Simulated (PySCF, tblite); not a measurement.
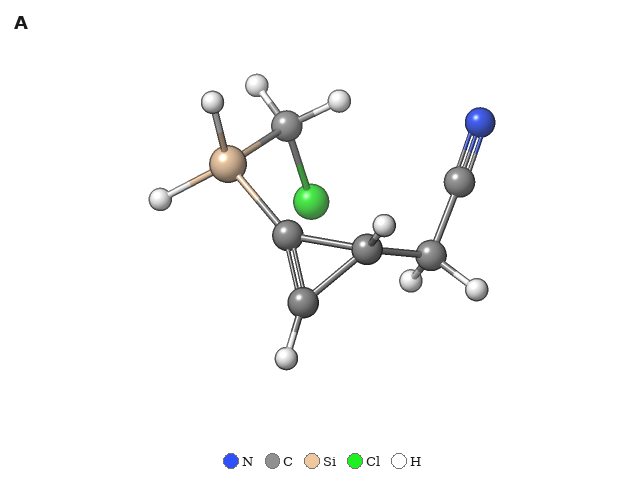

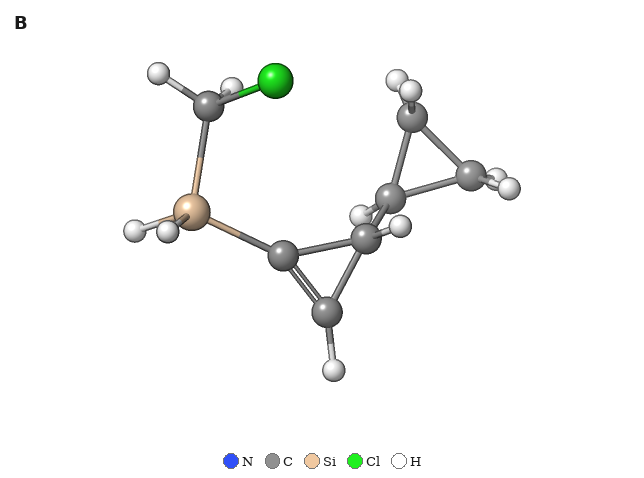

Two related species, optimised with GFN2-xTB; properties computed with PySCF 2.14.0. Both: charge 0, singlet.

Identify both.

Answer. A is C6H8ClNSi (N#CC[C@@H]1C=C1[SiH2]CCl), B is C7H11ClSi (ClC[SiH2]C1=C[C@H]1C1CC1).

Compare them. With PBE0/pcSseg-1: dipole moment (D), HOMO–LUMO gap (eV), HOMO energy (Kohn–Sham orbital) (eV), shielding of Si (ppm), Hirshfeld charge of Si (e), IAO charge of Si (e). With GFN2-xTB: mean Si–C length (Å), mean Si–H length (Å).

```
                            quantity      A      B
                   dipole moment (D)   3.79   1.97
                  HOMO–LUMO gap (eV)   6.77   6.48
HOMO energy (Kohn–Sham orbital) (eV)  −7.87  −7.14
               shielding of Si (ppm)  402.2  404.5
          Hirshfeld charge of Si (e)   0.35   0.35
                IAO charge of Si (e)   0.78   0.78
                mean Si–C length (Å)  1.885  1.883
                mean Si–H length (Å)  1.464  1.465
```

Each is one conformer, and GFN2-xTB frequency runs at these geometries show minima.

The geometry is semi-empirical. Around Si such bond lengths and angles can be off by a tenth of an ångström or more and by several degrees, and values that hang on the shape move with them.

Wall time of the runs with 17 to 20 atoms in the input: PBE0/pcSseg-1 NMR shielding in PySCF (2 runs), 67 to 78 s each. They ran on one thread of Arm Neoverse N1. Each time covers all that its run computed. The hosts were shared with other jobs, which can slow a run.
